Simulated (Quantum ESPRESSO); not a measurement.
# Band gap under strain: 1T-CdF₂ monolayer

Runs of 1T-CdF₂ monolayer, by PBE in Quantum ESPRESSO; each point is a run of its own.

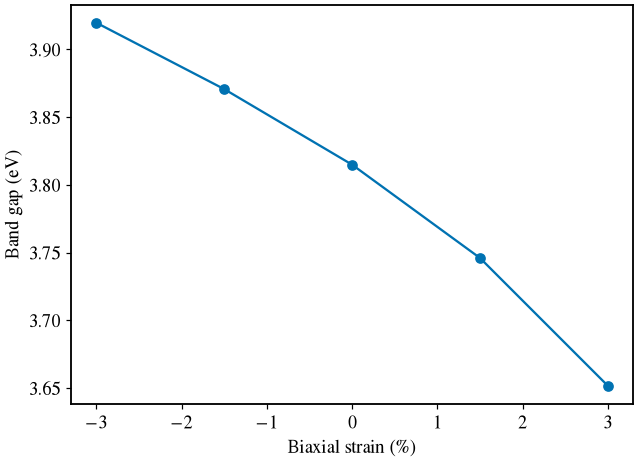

The gap is 3.81 eV in the starting cell, from which the strain counts, 3.92 eV at −3 % and 3.65 eV at +3 %. The gaps are taken between the mesh's k-points, so a finer mesh can make them a little smaller.

```
Biaxial strain (%)  Band gap (eV)
                −3           3.92
              −1.5           3.87
                 0           3.81
               1.5           3.75
                 3           3.65
```

Values given without a source come from calculations.

The run (Quantum ESPRESSO, whole script of 5 runs, PBE, CdF2, k-mesh 18×18×1, cutoff 40 Ry) took 3 min on 4 MPI ranks of Arm Neoverse V2, shared host.

[This study's Quantum ESPRESSO runs used version 7.5.]
